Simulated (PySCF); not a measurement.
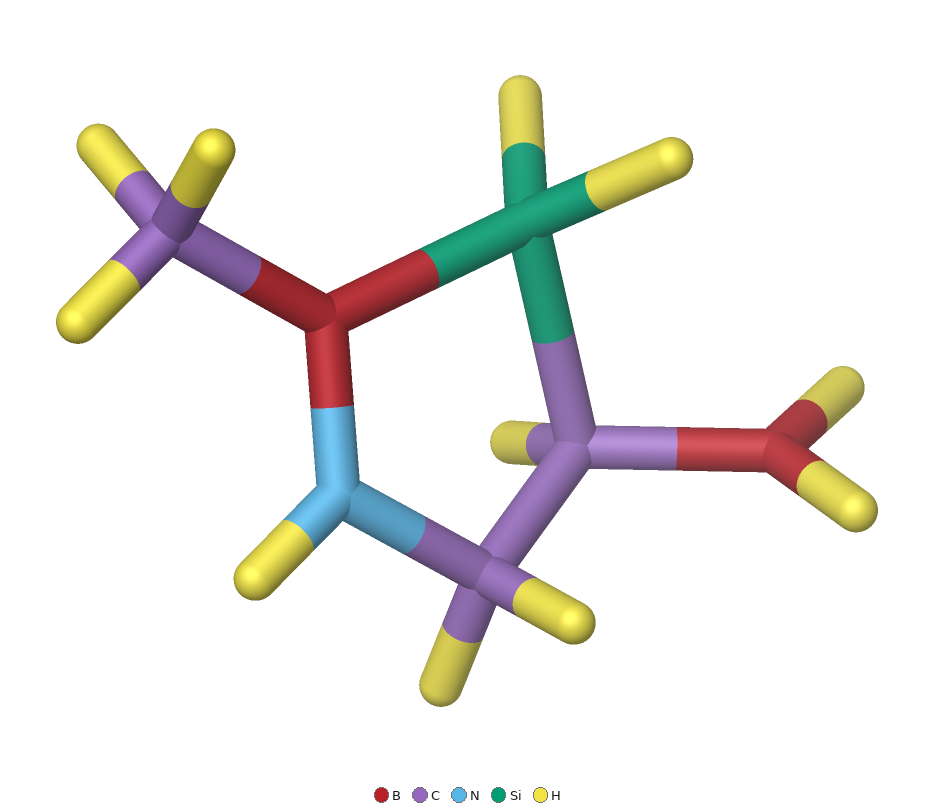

Computed geometry: GFN2-xTB optimisation. No frequency run is at hand to confirm it as a minimum. Level of theory: CAM-B3LYP/def2-SVPD, gas phase (PySCF 2.14.0). Excitations: vertical, linear response.

Give the dipole moment at this level.

2.41 D.

What is the mean static polarisability?

97.5 bohr³.

What is the brightest of the 8 lowest singlets?

6.06 eV.

Estimate the LUMO energy (Kohn–Sham orbital).

0.23 eV.

The geometry is semi-empirical. Around B, Si such bond lengths and angles can be off by a tenth of an ångström or more and by several degrees, and values that hang on the shape move with them.

The TDDFT CAM-B3LYP/def2-SVPD run behind this (18 atoms in its input) needed 2.2 min of wall time on one thread of Arm Neoverse V1, with a peak memory of 1 GiB. The host was shared with other jobs, which can slow a run.
